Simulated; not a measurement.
# Which metal contacts In2S2? The Schottky-Mott estimate

If a metal and one layer of In2S2 lined up by their vacuum levels alone, the barrier for electrons would be the work function less the affinity, and that for holes the ionisation energy less the work function. What does that give for common contact metals?

Set-up. Plane waves with PAW datasets (the program's set soft_2), PBE. Layers: cell and atoms relaxed with a dispersion term, band edges read against the vacuum level. Here the gap is 1.86 eV, the ionisation energy 6.41 eV and the affinity 4.55 eV. Metals: relaxed slabs of 7 layers at the tabulated experimental lattice constant, Fermi-Dirac smearing of 0.1 eV, Ni with spin. Labels allow 0.1 eV either way.

Results:

| metal | work function (eV) | barrier for electrons (eV) | barrier for holes (eV) | by the rule |
| --- | --- | --- | --- | --- |
| Sc(0001) | 3.59 | −0.96 | 2.82 | no barrier for electrons |
| Al(111) | 4.03 | −0.52 | 2.38 | no barrier for electrons |
| Hf(0001) | 4.33 | −0.22 | 2.08 | no barrier for electrons |
| Ti(0001) | 4.37 | −0.18 | 2.04 | no barrier for electrons |
| Ag(111) | 4.49 | −0.06 | 1.92 | at the conduction edge |
| Mo(110) | 4.56 | 0.01 | 1.85 | at the conduction edge |
| Cu(111) | 4.82 | 0.27 | 1.59 | favours electrons |
| W(110) | 4.84 | 0.29 | 1.57 | favours electrons |
| Ru(0001) | 5.01 | 0.46 | 1.40 | favours electrons |
| Ni(111) | 5.06 | 0.51 | 1.35 | favours electrons |
| Pd(111) | 5.24 | 0.69 | 1.17 | favours electrons |
| Au(111) | 5.27 | 0.72 | 1.14 | favours electrons |
| Pt(111) | 5.71 | 1.16 | 0.70 | favours holes |

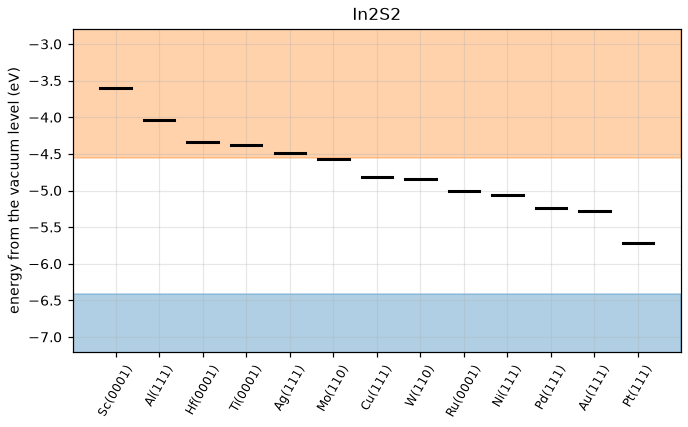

Fermi levels of the metals (black) against the layer's valence band (blue) and conduction band (orange).

**Reading.** By the rule the Fermi level lies over the conduction edge for 5, inside the gap for 8 and under the valence edge for 0 of the 13 metals. The middle of the gap lies 5.48 eV under the vacuum level: metals with a smaller work function favour electrons, those with a larger one holes. Worked for Cu(111): 4.82 − 4.55 = 0.27 eV and 6.41 − 4.82 = 1.59 eV, which add up to the gap, 1.86 eV.

**Limits.** This is the limit without any interaction. A real contact lowers the metal's work function by compressing its electron tail, moves charge and can pin the Fermi level, so barriers at bonded contacts depend far less on the metal; van der Waals contacts come nearer to the rule. The layer is built from a prototype, and its stability was not tested. PBE gaps usually lie under quasiparticle gaps, which makes the two barriers together too small, and a missing barrier can be an artefact of that. Spin-orbit coupling is left out. The table is a selection: not every member that was run is listed.

Measured cost of this study's runs, whether or not they are used above, on shared hosts:

| run | level | formula | atoms | k-mesh | cutoff | hardware | runs | wall time |
| --- | --- | --- | --- | --- | --- | --- | --- | --- |
| cell relaxation | PBE-D3(BJ) | InS | 4 | 12×12×1 | 420 eV | 2 threads of Intel Xeon 6975P-C (Granite Rapids) | 1 | 39 s |
| SCF, bands and DOS | PBE-D3(BJ) | InS | 4 | 12×12×1 | 420 eV | 2 threads of Intel Xeon 6975P-C (Granite Rapids) | 1 | 7.5 s |
| SCF and bands | PBE-D3(BJ) | InS | 4 | 12×12×1 | 420 eV | 2 threads of Intel Xeon 6975P-C (Granite Rapids) | 2 | 7.7 to 8.2 s each |
| SCF | PBE | Sc | 7 | 14×14×1 | 420 eV to 1350 eV | 2 threads of Intel Xeon 6975P-C (Granite Rapids) | 3 | 40 s to 3.2 min each |
| SCF | LDA | Sc | 7 | 14×14×1 | 420 eV to 1061.2 eV | 2 threads of Intel Xeon 6975P-C (Granite Rapids) | 2 | 42 s to 3.1 min each |
| SCF | PBEsol | Sc | 7 | 14×14×1 | 420 eV | 2 threads of Intel Xeon 6975P-C (Granite Rapids) | 1 | 42 s |
| SCF | RPBE | Sc | 7 | 14×14×1 | 420 eV | 2 threads of Intel Xeon 6975P-C (Granite Rapids) | 1 | 43 s |
| SCF | r2SCAN | Sc | 7 | 14×14×1 | 500 eV | 2 threads of Intel Xeon 6975P-C (Granite Rapids) | 1 | 67 s |
| relaxation of atoms | PBE | Sc | 7 | 14×14×1 | 420 eV | 2 threads of Intel Xeon 6975P-C (Granite Rapids) | 1 | 50 s |
| SCF | PBE | Al | 7 | 16×16×1 | 420 eV to 570 eV | 2 threads of Arm Neoverse V2 | 3 | 8.6 to 12 s each |
| SCF | LDA | Al | 7 | 16×16×1 | 420 eV to 598.7 eV | 2 threads of Arm Neoverse V2 | 2 | 8.1 to 12 s each |
| SCF | PBEsol | Al | 7 | 16×16×1 | 420 eV | 2 threads of Arm Neoverse V2 | 1 | 7.6 s |
| SCF | RPBE | Al | 7 | 16×16×1 | 420 eV | 2 threads of Arm Neoverse V2 | 1 | 7.6 s |
| SCF | r2SCAN | Al | 7 | 16×16×1 | 500 eV | 2 threads of Arm Neoverse V2 | 1 | 16 s |
| relaxation of atoms | PBE | Al | 7 | 16×16×1 | 420 eV | 2 threads of Arm Neoverse V2 | 1 | 13 s |
| SCF | PBE | Hf | 7 | 15×15×1 | 420 eV to 1230 eV | 4 threads of Intel Xeon 6975P-C (Granite Rapids) | 3 | 51 s to 2.9 min each |
| SCF | LDA | Hf | 7 | 15×15×1 | 420 eV to 789.1 eV | 4 threads of Intel Xeon 6975P-C (Granite Rapids) | 2 | 45 to 48 s each |
| SCF | PBEsol | Hf | 7 | 15×15×1 | 420 eV | 4 threads of Intel Xeon 6975P-C (Granite Rapids) | 1 | 49 s |
| SCF | RPBE | Hf | 7 | 15×15×1 | 420 eV | 4 threads of Intel Xeon 6975P-C (Granite Rapids) | 1 | 49 s |
| SCF | r2SCAN | Hf | 7 | 15×15×1 | 500 eV | 4 threads of Intel Xeon 6975P-C (Granite Rapids) | 1 | 85 s |
| relaxation of atoms | PBE | Hf | 7 | 15×15×1 | 420 eV | 4 threads of Intel Xeon 6975P-C (Granite Rapids) | 1 | 2.8 min |
| SCF | PBE, spin-orbit | Hf | 7 | 15×15×1 | 420 eV | 4 threads of Intel Xeon 6975P-C (Granite Rapids) | 1 | 5.3 min |
| SCF | PBE | Ti | 7 | 16×16×1 | 420 eV to 1230 eV | 2 threads of Arm Neoverse N1 | 3 | 63 s to 7.6 min each |
| SCF | LDA | Ti | 7 | 16×16×1 | 420 eV to 1142.9 eV | 2 threads of Arm Neoverse N1 | 2 | 63 s to 6.5 min each |
| SCF | PBEsol | Ti | 7 | 16×16×1 | 420 eV | 2 threads of Arm Neoverse N1 | 1 | 62 s |
| SCF | RPBE | Ti | 7 | 16×16×1 | 420 eV | 2 threads of Arm Neoverse N1 | 1 | 60 s |
| SCF | r2SCAN | Ti | 7 | 16×16×1 | 500 eV | 2 threads of Arm Neoverse N1 | 1 | 2.1 min |
| relaxation of atoms | PBE | Ti | 7 | 16×16×1 | 420 eV | 2 threads of Arm Neoverse N1 | 1 | 3.1 min |
| SCF | PBE | various | 7 | 16×16×1 to 18×18×1 | 420 eV to 1800 eV | 4 threads of Arm Neoverse N1 | 24 | 37 s to 23 min each |
| SCF | LDA | various | 7 | 16×16×1 to 18×18×1 | 420 eV to 1251.7 eV | 4 threads of Arm Neoverse N1 | 16 | 36 s to 5.9 min each |
| SCF | PBEsol | various | 7 | 16×16×1 to 18×18×1 | 420 eV | 4 threads of Arm Neoverse N1 | 8 | 37 s to 1.7 min each |
| SCF | RPBE | various | 7 | 16×16×1 to 18×18×1 | 420 eV | 4 threads of Arm Neoverse N1 | 8 | 36 s to 1.7 min each |
| SCF | r2SCAN | various | 7 | 16×16×1 to 18×18×1 | 500 eV | 4 threads of Arm Neoverse N1 | 8 | 73 s to 3.1 min each |
| relaxation of atoms | PBE | various | 7 | 16×16×1 to 18×18×1 | 420 eV | 4 threads of Arm Neoverse N1 | 8 | 82 s to 4.4 min each |
| SCF | PBE, spin-orbit | various | 7 | 16×16×1 to 17×17×1 | 420 eV | 4 threads of Arm Neoverse N1 | 7 | 4.8 to 13 min each |
| SCF | PBE, spin-polarised | Ni | 7 | 19×19×1 | 420 eV to 1400 eV | 4 threads of Arm Neoverse N1 | 2 | 2.9 to 15 min each |
| SCF | LDA, spin-polarised | Ni | 7 | 19×19×1 | 420 eV to 1333.4 eV | 4 threads of Arm Neoverse N1 | 2 | 3.7 to 14 min each |
| SCF | PBEsol, spin-polarised | Ni | 7 | 19×19×1 | 420 eV | 4 threads of Arm Neoverse N1 | 1 | 2.9 min |
| SCF | RPBE, spin-polarised | Ni | 7 | 19×19×1 | 420 eV | 4 threads of Arm Neoverse N1 | 1 | 2.8 min |
| SCF | r2SCAN, spin-polarised | Ni | 7 | 19×19×1 | 500 eV | 4 threads of Arm Neoverse N1 | 1 | 34 min |
| relaxation of atoms | PBE, spin-polarised | Ni | 7 | 19×19×1 | 420 eV | 4 threads of Arm Neoverse N1 | 1 | 4.9 min |
